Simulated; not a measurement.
ZrS2: single-point calculation

ZrS2 (slab, 6 atoms in the cell), computed with DFT, PBE, dispersion d3bj, plane waves, PAW, no spin polarisation.

Figures and captions count atoms from 1; the log counts them from 0 in places.

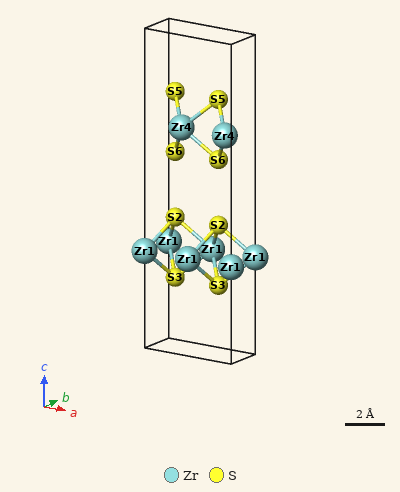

**Figure 1.** The input geometry (ball-and-stick view of the 2 × 1 repeat of the cell, with the vacuum cut short, seen slightly off an axis; atoms are numbered from 1 in the order of the input).

Results in brief:

```csv
quantity,value
outcome,converged
electrons treated,48
free energy,−11985.8517 eV
Fermi energy,0.901 eV
gap on the k-point mesh,0.72 eV
largest force (length of the vector),under 0.001 eV/Å
hardware,"1 thread of Arm Neoverse N1, 98 GiB of memory available, shared host"
wall time,20 s
peak memory,0.4 GiB
```

Settings chosen away from the usual ones: scf.n_extra_bands set to 1.

The input:
```yaml
crystal:
  lattice:
    - [3.5414308611, 0.0, 0.0]
    - [-1.7707154305, 3.0669690914, 0.0]
    - [0.0, 0.0, 23.8027964278]
  atoms:
    - { symbol: Zr, position: [0.0, 0.0, 0.2553632373] }
    - { symbol: S, position: [0.3333333333, 0.6666666667, 0.3213771311] }
    - { symbol: S, position: [0.3333333333, 0.6666666667, 0.189053417] }
    - { symbol: Zr, position: [0.6666666667, 1.3333333333, 0.5317699271] }
    - { symbol: S, position: [0.3333333333, 0.6666666667, 0.598080247] }
    - { symbol: S, position: [0.3333333333, 0.6666666667, 0.4657548188] }
basis:
  ecutwfc: 420
kpoints:
  mp_grid: { grid: [9, 9, 1] }
hamiltonian:
  xc: pbe
  dispersion: d3bj
scf:
  occupations: { method: gaussian, width: 0.05 }
  n_extra_bands: 1
output:
  forces: true
  eigenvalues: true
efield:
  axis: 3
  dipole_correction: true
  ramp_width: 0.04
```

Run as:
```bash
dft run input.yaml --threads 1 --pin off --max-ram 3072MiB --backend cpu --events-out ev --progress --plain --runs-dir out
```

Log:
```
scf.n_extra_bands = 1 over 24 filled bands (N_el = 48.0): the run solves 25 bands
Engine: dft, aarch64-unknown-linux-gnu
Pseudopotentials: kind: paw
Pseudopotential: Zr, paw, valence charge 12, recommended cutoff 420 eV (normal), Zr.paw
Pseudopotential: S, paw, valence charge 6, recommended cutoff 420 eV (normal), S.paw
Functional definition: PBE
  parameter kappa = 0.804
  parameter beta = 0.06672455060314922
  exchange = pbe_x(kappa = kappa, mu = beta*pi^2/3)
  correlation = pbe_c(beta = beta)
Crystal: 6 atoms, lattice volume = 258.533 Å³
Basis set: ecut = 420 eV, 5005 PW (Γ), exchange–correlation on 48×48×320 points (8 copies of the dense FFT grid, shifted against one another)
Bands: 25, of which v1, the nominal top of the filled ones, is band 24 counted from 1 (23 counted from 0)
Symmetry: 6 space group operations
k-points: 12 of 81 (time reversal used)
Non-local potential: Zr, projectors of the file, l = 0: 3, l = 1: 2, l = 2: 2, l = 3: 2
Non-local potential: S, projectors of the file, l = 0: 2, l = 1: 2, l = 2: 2
PAW form: soft (Blöchl's): semilocal exchange-correlation on the pseudo side does not see the compensation charge
PAW one-centre angular grid: Zr, 590 points (default); XC on 64 Gauss nodes
PAW one-centre angular grid: S, 110 points (default); XC on 64 Gauss nodes
Initial density: superposition of atomic densities (neutral atoms: chi_scale 0, normalization atom), corrected by the library's trained network
Initial wavefunctions: pseudopotential atomic-orbital guess
Functional: x = pbe(κ = 0.804, μ = 0.2195149727645171), c = pbe(β = 0.06672455060314922)
SCF iter   1: F=—  HF=-11985.842363 eV  |F-HF|=—  |Δ(HF+E_count)|=         —  Δρ=3.45e-3  dr2=3.57e-2  ethr=1.77e-3  p=0.000 e·Å  D=2.52e-6 V/Å  ΔV_dip=-0.00 eV  dr2_dipole=3.19e-7  V_vac-E_F(+/−)=6.18/6.18 eV  ⟨swp⟩=6.8  Hψ=1516  notcnv=0
efield: sawtooth ramp at fractional position 0.8736 (placed from the atoms, in the widest stretch of the axis that holds none; the zero of the levels goes with the place), width 0.0400; the density the first Hamiltonian is built on has a dipole p = 0.000 e·Å; the dipole correction subtracts the counter field D = 2.52e-6 V/Å, which shifts the + side's vacuum level by -0.00 eV against the − side's; the planar-averaged density in the ramp window peaks in size at 3.1e-5 e/Å³
preconditioner: auto → Resta (q_TF=auto, 2.061 Å⁻¹)  ε∞=6.6  [insulator: Δε(μ)=0.775 eV  Ē_g=5.539 eV  σ=0.050 eV  W_gap=1.00  n_scr=20 (ndim 8)  ℏωp=13.1 eV  f_vac=0.461  D(μ)=0.00/eV (n_scr^D=0)  ε∞_Penn≈6.6  vacuum switching on, ρ_ref=2.2e-3 e/Å³]
SCF iter   2: F=—  HF=-11985.846966 eV  |F-HF|=—  |Δ(HF+E_count)|=   4.60e-3  Δρ=1.84e-3  dr2=5.08e-3  ethr=7.43e-5  p=0.000 e·Å  D=5.26e-5 V/Å  ΔV_dip=-0.00 eV  dr2_dipole=4.58e-7  V_vac-E_F(+/−)=6.22/6.22 eV  ⟨swp⟩=2.7  Hψ=620  notcnv=0
SCF iter   3: F=—  HF=-11985.850154 eV  |F-HF|=—  |Δ(HF+E_count)|=   3.19e-3  Δρ=9.16e-4  dr2=1.45e-3  ethr=1.06e-5  p=-0.000 e·Å  D=-1.82e-5 V/Å  ΔV_dip=0.00 eV  dr2_dipole=1.25e-7  V_vac-E_F(+/−)=6.22/6.22 eV  ⟨swp⟩=2.1  Hψ=430  notcnv=0
SCF iter   4: F=—  HF=-11985.851704 eV  |F-HF|=—  |Δ(HF+E_count)|=   1.55e-3  Δρ=1.12e-4  dr2=4.83e-5  ethr=3.01e-6  p=0.000 e·Å  D=6.18e-5 V/Å  ΔV_dip=-0.00 eV  dr2_dipole=9.55e-7  V_vac-E_F(+/−)=6.24/6.24 eV  ⟨swp⟩=2.1  Hψ=500  notcnv=0
SCF iter   5: F=—  HF=-11985.851709 eV  |F-HF|=—  |Δ(HF+E_count)|=   4.52e-6  Δρ=4.58e-5  dr2=3.19e-5  ethr=1.01e-7  p=-0.000 e·Å  D=-1.74e-4 V/Å  ΔV_dip=0.00 eV  dr2_dipole=7.30e-6  V_vac-E_F(+/−)=6.25/6.25 eV  ⟨swp⟩=3.2  Hψ=702  notcnv=0
SCF iter   6: F=—  HF=-11985.851706 eV  |F-HF|=—  |Δ(HF+E_count)|=   2.94e-6  Δρ=1.97e-5  dr2=3.52e-6  ethr=6.65e-8  p=0.000 e·Å  D=5.31e-5 V/Å  ΔV_dip=-0.00 eV  dr2_dipole=5.49e-7  V_vac-E_F(+/−)=6.25/6.25 eV  ⟨swp⟩=2.0  Hψ=412  notcnv=0
SCF iter   7: F=—  HF=-11985.851705 eV  |F-HF|=—  |Δ(HF+E_count)|=   6.35e-7  Δρ=6.73e-6  dr2=4.89e-7  ethr=7.34e-9  p=-0.000 e·Å  D=-3.01e-6 V/Å  ΔV_dip=0.00 eV  dr2_dipole=3.48e-9  V_vac-E_F(+/−)=6.26/6.26 eV  ⟨swp⟩=2.0  Hψ=426  notcnv=0
SCF iter   8: F=—  HF=-11985.851705 eV  |F-HF|=—  |Δ(HF+E_count)|=   1.25e-7  Δρ=5.82e-6  dr2=6.24e-7  ethr=2.08e-10  p=0.000 e·Å  D=1.90e-5 V/Å  ΔV_dip=-0.00 eV  dr2_dipole=7.31e-8  V_vac-E_F(+/−)=6.26/6.26 eV  ⟨swp⟩=7.1  Hψ=1464  notcnv=0
SCF iter   9: F=-11985.851705 eV  HF=-11985.851705 eV  |F-HF|=2.58e-9  |Δ(HF+E_count)|=   8.02e-8  Δρ=1.72e-6  dr2=1.51e-8  ethr=2.08e-10  p=-0.000 e·Å  D=-1.22e-6 V/Å  ΔV_dip=0.00 eV  dr2_dipole=1.69e-9  V_vac-E_F(+/−)=6.26/6.26 eV  ⟨swp⟩=3.3  Hψ=1242  notcnv=0
SCF 1 converged in 9 iterations: F = -11985.851705 eV  dr2 = 1.51e-8
  greatest PAW one-centre occupation: 0.995 electrons in one spin orbital (limit 2), on the Zr atom at site 0 (counted from 0), in its partial waves of l = 0
```

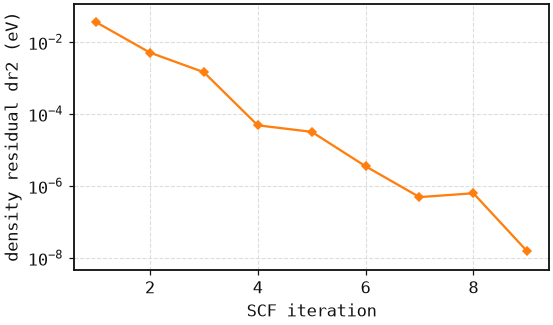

**Figure 2.** Convergence of the self-consistent field: density residual dr2 against the SCF iteration. The residual falls almost steadily, with no more than small rises.

```
SCF converged after 9 iterations
Free energy (F): -11985.851705 eV
Harris-Foulkes:  -11985.851705 eV  (|F-HF|=2.58e-9)
Internal energy: -11985.851705 eV  (E = F + TS)
E sigma→0 (E₀):  -11985.851705 eV
Fermi energy:    0.901304 eV
Dipole field:    D = 0.000047 V/Å  (p = 0.000068 e·Å, saw-weighted, corrected)
Work function:   Φ+ = 6.2579 eV   Φ− = 6.2590 eV
Levels:          The Fermi level and band energies are counted from a zero that moves with the ramp; work functions are not
--- Per-component energies (eV) ---
  E_band       = -634.027935
  E_kinetic    = 1094.583223
  E_local      = -21024.153282  (includes V_loc(G=0)·N_el)
  E_nonlocal   = 270.681201
  E_hartree    = 9968.797806
  E_xc         = -713.592499
  E_vxc        = -733.753265  (∫ρ·V_xc dr)
  E_paw        = -8308.097730  (= ΣΔE_a)
  E_vpaw       = -178.994096  (= ΣTr[D̂ρ^β])
  E_aug_tail   = 0.000056  (compensation charges beyond the density's cutoff)
  E_efield     = 0.000000  (sawtooth field / dipole correction)
  E_vefield    = 0.000000  (∫n·V_field dr)
  E_ewald      = 6727.668383
  E_disp       = -1.738862  (pairwise vdW)
  E_smearing   = -0.000000  (= −TS)
  E_closure    = 0.000000  (closes the sum)
  Σ components = -11985.851705   (vs F -11985.851705, Δ=0.00e0)
--- Forces (eV/Å), atoms counted from 1 ---
  atom   1  Zr     0.00000000    -0.00000000    -0.00042607
  atom   2  S      0.00000000    -0.00000000    -0.00000861
  atom   3  S     -0.00000000    -0.00000000    -0.00017947
  atom   4  Zr     0.00000000     0.00000000     0.00034976
  atom   5  S     -0.00000000     0.00000000    -0.00010486
  atom   6  S      0.00000000     0.00000000     0.00034662
  max |Σ_I F_I| component: 2.26e-5 eV/Å
--- Band table (eV; the first three rows and the last of 12) ---
  k-point 0: bands = ["-48.1900", "-48.1900", "-26.2185", "-26.2184", "-26.1167", "-26.1167", "-26.1167", "-26.1167", "-12.0689", "-11.9926", "-10.8779", "-10.7672", "-3.7459", "-3.3559", "-1.2576", "-1.2576", "-1.2390", "-1.2390", "-0.4400", "-0.3044", "-0.3044", "-0.2755", "-0.2755", "0.3442", "2.5524"]
  k-point 1: bands = ["-48.1866", "-48.1866", "-26.2091", "-26.2091", "-26.1590", "-26.1590", "-26.1258", "-26.1258", "-11.9477", "-11.8707", "-10.8542", "-10.7478", "-3.5937", "-3.2003", "-1.6307", "-1.6061", "-1.1418", "-1.1196", "-0.9453", "-0.7160", "-0.5074", "-0.4790", "-0.0634", "0.4930", "2.3298"]
  k-point 2: bands = ["-48.1778", "-48.1778", "-26.2645", "-26.2645", "-26.1853", "-26.1853", "-26.1489", "-26.1489", "-11.6311", "-11.5523", "-10.7916", "-10.6967", "-3.2605", "-2.9010", "-2.3066", "-2.2527", "-1.6016", "-1.4409", "-0.9608", "-0.9116", "-0.8263", "-0.8154", "-0.1138", "0.4305", "1.7241"]
  k-point 11: bands = ["-48.1566", "-48.1566", "-26.3886", "-26.3886", "-26.3282", "-26.3282", "-26.1276", "-26.1276", "-10.8115", "-10.7156", "-10.5875", "-10.5373", "-3.2037", "-3.2036", "-2.6055", "-2.6055", "-2.2952", "-2.2273", "-2.2272", "-1.8965", "-1.1699", "-1.1698", "-0.5705", "-0.0464", "1.9032"]
```
